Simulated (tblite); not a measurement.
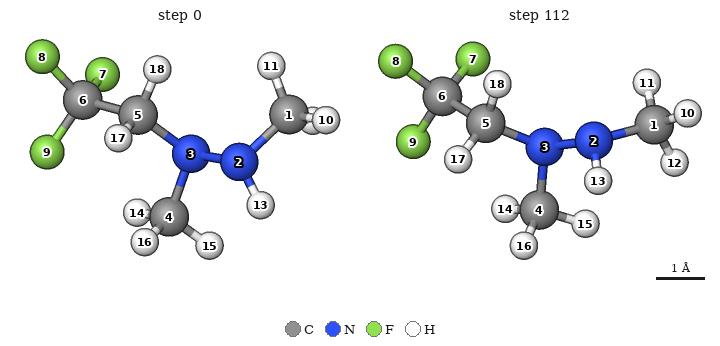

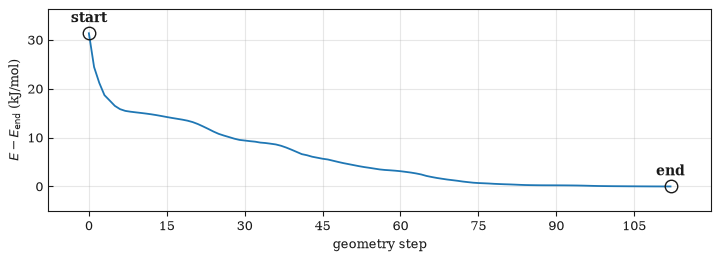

First and last geometry of a relaxation of C$_{4}$H$_{9}$F$_{3}$N$_{2}$, with the history of the run. A ball-and-stick model, seen at a tilt.

The calculation used tblite 0.8.0, GFN2-xTB geometry optimisation, gas phase. 

> Read the history and describe the run.

It converged. The atom that moves furthest after the best rigid fit is H11 (1.13 Å). Largest moves by element: H 1.13 Å, F 0.52 Å, N 0.47 Å, C 0.40 Å. Some distances before and after: N2–N3 1.486 → 1.414 Å, N3–C5 1.486 → 1.448 Å, C4–H16 1.075 → 1.101 Å, C6–F8 1.368 → 1.345 Å. Among the angles between lasting bonds that change: N2–N3–C4 108.4° → 114.4°, N3–C5–C6 117.1° → 111.4°, N2–C1–H11 112.6° → 107.7°. Among other motions, groups turn about N2–N3 by about 55°, N3–C5 by about 25°. Over 112 geometry steps the energy falls by 31.4 kJ/mol. The run took 1.2 s on 1 thread of Arm Neoverse N1, on a shared host.

| step | E − E(0), kJ/mol |
| --- | --- |
| 0 | 0.00 |
| 1 | -6.91 |
| 2 | -10.16 |
| 3 | -12.68 |
| 4 | -13.76 |
| 5 | -14.87 |
| 6 | -15.54 |
| 7 | -15.89 |
| 8 | -16.06 |
| 9 | -16.19 |
| 10 | -16.31 |
| 15 | -17.15 |
| 21 | -18.59 |
| 26 | -20.94 |
| 31 | -22.09 |
| 37 | -23.03 |
| 42 | -24.97 |
| 48 | -26.34 |
| 53 | -27.39 |
| 58 | -28.06 |
| 64 | -28.91 |
| 69 | -29.94 |
| 74 | -30.59 |
| 80 | -30.91 |
| 85 | -31.09 |
| 91 | -31.14 |
| 96 | -31.21 |
| 101 | -31.31 |
| 107 | -31.35 |
| 112 | -31.36 |
